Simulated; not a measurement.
## A correction line for HF/def2-TZVPP: vertical ionisation energy

The vertical ionisation energy (cation less neutral) in eV of 6 molecular compounds of Al: x at HF/def2-TZVPP, y at CCSD(T)/def2-TZVPP. Shapes, held fixed at every level: PBE0-D4/def2-TZVP. Flexible molecules stand in one conformer, not always the lowest. Programs: an electronic-structure code.

```
                                  molecule  x (eV)  y (eV)
  C2H8AlNO2 (SMILES C[N](C)[Al]([OH])[OH])    7.19    8.45
CH7AlO3Si (SMILES C[O][Al]([OH])[O][SiH3])    9.56   10.82
            C2H2AlF (SMILES C#[C][AlH][F])    9.61       ?
                              AlH(CH3)(OH)    9.70   10.57
     C2HAlCl2 (SMILES C#[C][Al]([Cl])[Cl])    9.71   11.19
                AlH2Br (SMILES [AlH2][Br])   10.02   10.81
```

**Question.** Fit y = c + s·x to the known rows and predict y for C2H2AlF.

**Answer.** 
1. Means of the 5 rows: x = 9.2360, y = 10.368.
2. Σ(Δx)² = 5.3457, Σ(Δx·Δy) = 4.9006, so the slope is 4.9006/5.3457 = 0.91674.
3. Intercept: 10.368 − (0.91674) × 9.2360 = 1.901. The largest residual of the fit is 0.39.
4. C2H2AlF: 1.901 + 0.91674 × 9.61 = 10.71 eV.

CCSD(T)/def2-TZVPP gives 11.16 eV, so the prediction is off by -0.45 eV, about the largest residual. Uncorrected, HF/def2-TZVPP misses C2H2AlF by -1.55 eV, and the other rows by 1.13 on average. The line removes about 70 % of this miss. Left out in turn, the other rows are missed by 0.78 eV on average. Cations run unrestricted. Relativity is left out for Br. Outer-core shells of Br are correlated, in sets that cover them unevenly.

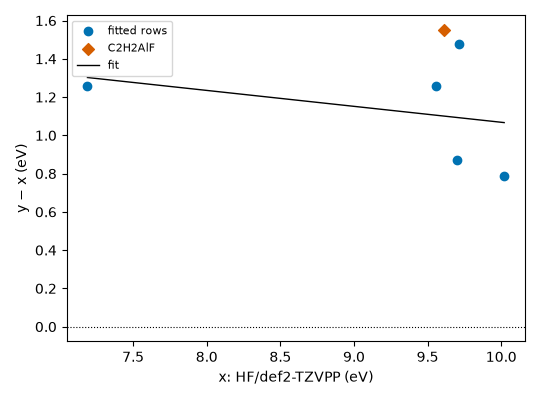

The correction y − x against x, with the fitted line and the withheld molecule.

Cost: 6 timed runs behind this (CCSD(T)/def2-TZVPP single point; inputs of 4 to 14 atoms) took 6 s to 3.7 min of wall time each (median 26 s), on 2 to 4 threads of various AMD EPYC, Arm Neoverse and Intel Xeon processors (where recorded), plus one NVIDIA H100 GPU for one of the runs. Launch command of the longest: `dft run in.yaml --threads 4 --pin off --events-out ev --progress --plain --max-ram 11315MiB`. Some hosts and some GPUs were shared with other jobs. The program was a development build.
